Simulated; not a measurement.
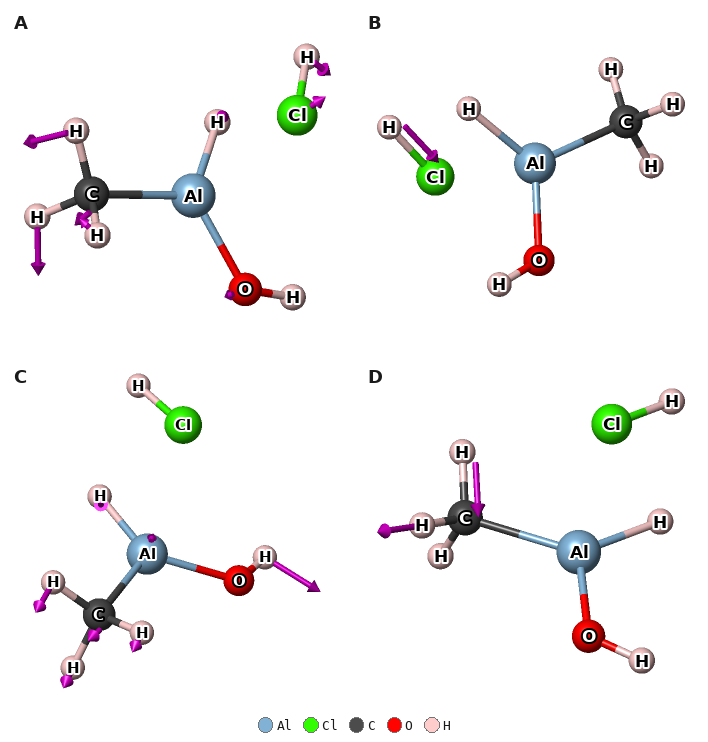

4 normal modes of one molecule or complex, as arrows. Harmonic vibrations computed with RKS PBE0-D4/def2-TZVP at a stationary point of the same level.

> Match the panels to the wavenumbers 104 cm⁻¹, 622 cm⁻¹, 2960 cm⁻¹, 3128 cm⁻¹.

A: 104 cm⁻¹
B: 2960 cm⁻¹, Cl–H stretching
C: 622 cm⁻¹
D: 3128 cm⁻¹, out-of-phase stretching of 2 C–H bonds

The PBE0-D4/def2-TZVP vibrational analysis behind this (10 atoms in its input) took 1.7 min (wall time) on 4 threads of Arm Neoverse V1. The host was shared, so the time is rough. The program was a development build.
